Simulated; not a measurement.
# Which metal contacts In2Se2? The Schottky-Mott estimate

If a metal and one layer of In2Se2 lined up by their vacuum levels alone, the barrier for electrons would be the work function less the affinity, and that for holes the ionisation energy less the work function. What does that give for common contact metals?

**Method.** Plane waves with PAW datasets (the program's set soft_2), PBE. Layers: cell and atoms relaxed with a dispersion term, band edges read against the vacuum level. Here the gap is 1.63 eV, the ionisation energy 5.99 eV and the affinity 4.36 eV. Metals: relaxed slabs of 7 layers at the tabulated experimental lattice constant, Fermi-Dirac smearing of 0.1 eV, Ni with spin. Labels allow 0.1 eV either way.

The runs side by side:

| metal | work function (eV) | barrier for electrons (eV) | barrier for holes (eV) | by the rule |
| --- | --- | --- | --- | --- |
| Sc(0001) | 3.59 | −0.77 | 2.40 | no barrier for electrons |
| Al(111) | 4.03 | −0.33 | 1.96 | no barrier for electrons |
| Hf(0001) | 4.33 | −0.03 | 1.66 | at the conduction edge |
| Ti(0001) | 4.37 | 0.01 | 1.62 | at the conduction edge |
| Ag(111) | 4.49 | 0.13 | 1.50 | favours electrons |
| Mo(110) | 4.56 | 0.20 | 1.43 | favours electrons |
| Cu(111) | 4.82 | 0.46 | 1.17 | favours electrons |
| W(110) | 4.84 | 0.48 | 1.15 | favours electrons |
| Ru(0001) | 5.01 | 0.65 | 0.98 | favours electrons |
| Ni(111) | 5.06 | 0.70 | 0.93 | favours electrons |
| Pd(111) | 5.24 | 0.88 | 0.75 | mid-gap |
| Au(111) | 5.27 | 0.91 | 0.72 | mid-gap |
| Pt(111) | 5.71 | 1.35 | 0.28 | favours holes |

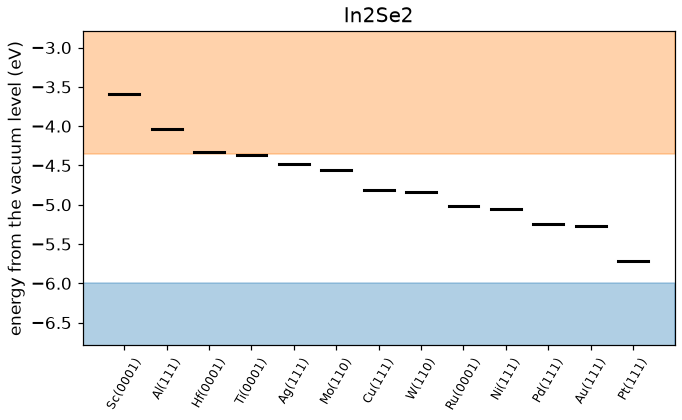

Fermi levels of the metals (black) against the layer's valence band (blue) and conduction band (orange).

**Reading.** By the rule the Fermi level lies over the conduction edge for 3, inside the gap for 10 and under the valence edge for 0 of the 13 metals. The middle of the gap lies 5.18 eV under the vacuum level: metals with a smaller work function favour electrons, those with a larger one holes. Worked for Cu(111): 4.82 − 4.36 = 0.46 eV and 5.99 − 4.82 = 1.17 eV, which add up to the gap, 1.63 eV.

**Limits.** This is the limit without any interaction. A real contact lowers the metal's work function by compressing its electron tail, moves charge and can pin the Fermi level, so barriers at bonded contacts depend far less on the metal; van der Waals contacts come nearer to the rule. The layer is built from a prototype, and its stability was not tested. PBE gaps usually lie under quasiparticle gaps, which makes the two barriers together too small, and a missing barrier can be an artefact of that. Spin-orbit coupling is left out. The table is a selection: not every member that was run is listed.

Measured cost of this study's runs, whether or not they are used above, on shared hosts:

| run | level | formula | atoms | k-mesh | cutoff | hardware | runs | wall time |
| --- | --- | --- | --- | --- | --- | --- | --- | --- |
| cell relaxation | PBE-D3(BJ) | InSe | 4 | 12×12×1 | 420 eV | 2 threads of Arm Neoverse V1 | 1 | 2.4 min |
| SCF, bands and DOS | PBE-D3(BJ) | InSe | 4 | 12×12×1 | 420 eV | 2 threads of Arm Neoverse V1 | 1 | 26 s |
| SCF and bands | PBE-D3(BJ) | InSe | 4 | 12×12×1 | 420 eV | 2 threads of Arm Neoverse V1 | 2 | 28 to 30 s each |
| SCF | PBE | Sc | 7 | 14×14×1 | 420 eV to 1350 eV | 2 threads of Intel Xeon 6975P-C (Granite Rapids) | 3 | 40 s to 3.2 min each |
| SCF | LDA | Sc | 7 | 14×14×1 | 420 eV to 1061.2 eV | 2 threads of Intel Xeon 6975P-C (Granite Rapids) | 2 | 42 s to 3.1 min each |
| SCF | PBEsol | Sc | 7 | 14×14×1 | 420 eV | 2 threads of Intel Xeon 6975P-C (Granite Rapids) | 1 | 42 s |
| SCF | RPBE | Sc | 7 | 14×14×1 | 420 eV | 2 threads of Intel Xeon 6975P-C (Granite Rapids) | 1 | 43 s |
| SCF | r2SCAN | Sc | 7 | 14×14×1 | 500 eV | 2 threads of Intel Xeon 6975P-C (Granite Rapids) | 1 | 67 s |
| relaxation of atoms | PBE | Sc | 7 | 14×14×1 | 420 eV | 2 threads of Intel Xeon 6975P-C (Granite Rapids) | 1 | 50 s |
| SCF | PBE | Al | 7 | 16×16×1 | 420 eV to 570 eV | 2 threads of Arm Neoverse V2 | 3 | 8.6 to 12 s each |
| SCF | LDA | Al | 7 | 16×16×1 | 420 eV to 598.7 eV | 2 threads of Arm Neoverse V2 | 2 | 8.1 to 12 s each |
| SCF | PBEsol | Al | 7 | 16×16×1 | 420 eV | 2 threads of Arm Neoverse V2 | 1 | 7.6 s |
| SCF | RPBE | Al | 7 | 16×16×1 | 420 eV | 2 threads of Arm Neoverse V2 | 1 | 7.6 s |
| SCF | r2SCAN | Al | 7 | 16×16×1 | 500 eV | 2 threads of Arm Neoverse V2 | 1 | 16 s |
| relaxation of atoms | PBE | Al | 7 | 16×16×1 | 420 eV | 2 threads of Arm Neoverse V2 | 1 | 13 s |
| SCF | PBE | Hf | 7 | 15×15×1 | 420 eV to 1230 eV | 4 threads of Intel Xeon 6975P-C (Granite Rapids) | 3 | 51 s to 2.9 min each |
| SCF | LDA | Hf | 7 | 15×15×1 | 420 eV to 789.1 eV | 4 threads of Intel Xeon 6975P-C (Granite Rapids) | 2 | 45 to 48 s each |
| SCF | PBEsol | Hf | 7 | 15×15×1 | 420 eV | 4 threads of Intel Xeon 6975P-C (Granite Rapids) | 1 | 49 s |
| SCF | RPBE | Hf | 7 | 15×15×1 | 420 eV | 4 threads of Intel Xeon 6975P-C (Granite Rapids) | 1 | 49 s |
| SCF | r2SCAN | Hf | 7 | 15×15×1 | 500 eV | 4 threads of Intel Xeon 6975P-C (Granite Rapids) | 1 | 85 s |
| relaxation of atoms | PBE | Hf | 7 | 15×15×1 | 420 eV | 4 threads of Intel Xeon 6975P-C (Granite Rapids) | 1 | 2.8 min |
| SCF | PBE, spin-orbit | Hf | 7 | 15×15×1 | 420 eV | 4 threads of Intel Xeon 6975P-C (Granite Rapids) | 1 | 5.3 min |
| SCF | PBE | Ti | 7 | 16×16×1 | 420 eV to 1230 eV | 2 threads of Arm Neoverse N1 | 3 | 63 s to 7.6 min each |
| SCF | LDA | Ti | 7 | 16×16×1 | 420 eV to 1142.9 eV | 2 threads of Arm Neoverse N1 | 2 | 63 s to 6.5 min each |
| SCF | PBEsol | Ti | 7 | 16×16×1 | 420 eV | 2 threads of Arm Neoverse N1 | 1 | 62 s |
| SCF | RPBE | Ti | 7 | 16×16×1 | 420 eV | 2 threads of Arm Neoverse N1 | 1 | 60 s |
| SCF | r2SCAN | Ti | 7 | 16×16×1 | 500 eV | 2 threads of Arm Neoverse N1 | 1 | 2.1 min |
| relaxation of atoms | PBE | Ti | 7 | 16×16×1 | 420 eV | 2 threads of Arm Neoverse N1 | 1 | 3.1 min |
| SCF | PBE | various | 7 | 16×16×1 to 18×18×1 | 420 eV to 1800 eV | 4 threads of Arm Neoverse N1 | 24 | 37 s to 23 min each |
| SCF | LDA | various | 7 | 16×16×1 to 18×18×1 | 420 eV to 1251.7 eV | 4 threads of Arm Neoverse N1 | 16 | 36 s to 5.9 min each |
| SCF | PBEsol | various | 7 | 16×16×1 to 18×18×1 | 420 eV | 4 threads of Arm Neoverse N1 | 8 | 37 s to 1.7 min each |
| SCF | RPBE | various | 7 | 16×16×1 to 18×18×1 | 420 eV | 4 threads of Arm Neoverse N1 | 8 | 36 s to 1.7 min each |
| SCF | r2SCAN | various | 7 | 16×16×1 to 18×18×1 | 500 eV | 4 threads of Arm Neoverse N1 | 8 | 73 s to 3.1 min each |
| relaxation of atoms | PBE | various | 7 | 16×16×1 to 18×18×1 | 420 eV | 4 threads of Arm Neoverse N1 | 8 | 82 s to 4.4 min each |
| SCF | PBE, spin-orbit | various | 7 | 16×16×1 to 17×17×1 | 420 eV | 4 threads of Arm Neoverse N1 | 7 | 4.8 to 13 min each |
| SCF | PBE, spin-polarised | Ni | 7 | 19×19×1 | 420 eV to 1400 eV | 4 threads of Arm Neoverse N1 | 2 | 2.9 to 15 min each |
| SCF | LDA, spin-polarised | Ni | 7 | 19×19×1 | 420 eV to 1333.4 eV | 4 threads of Arm Neoverse N1 | 2 | 3.7 to 14 min each |
| SCF | PBEsol, spin-polarised | Ni | 7 | 19×19×1 | 420 eV | 4 threads of Arm Neoverse N1 | 1 | 2.9 min |
| SCF | RPBE, spin-polarised | Ni | 7 | 19×19×1 | 420 eV | 4 threads of Arm Neoverse N1 | 1 | 2.8 min |
| SCF | r2SCAN, spin-polarised | Ni | 7 | 19×19×1 | 500 eV | 4 threads of Arm Neoverse N1 | 1 | 34 min |
| relaxation of atoms | PBE, spin-polarised | Ni | 7 | 19×19×1 | 420 eV | 4 threads of Arm Neoverse N1 | 1 | 4.9 min |
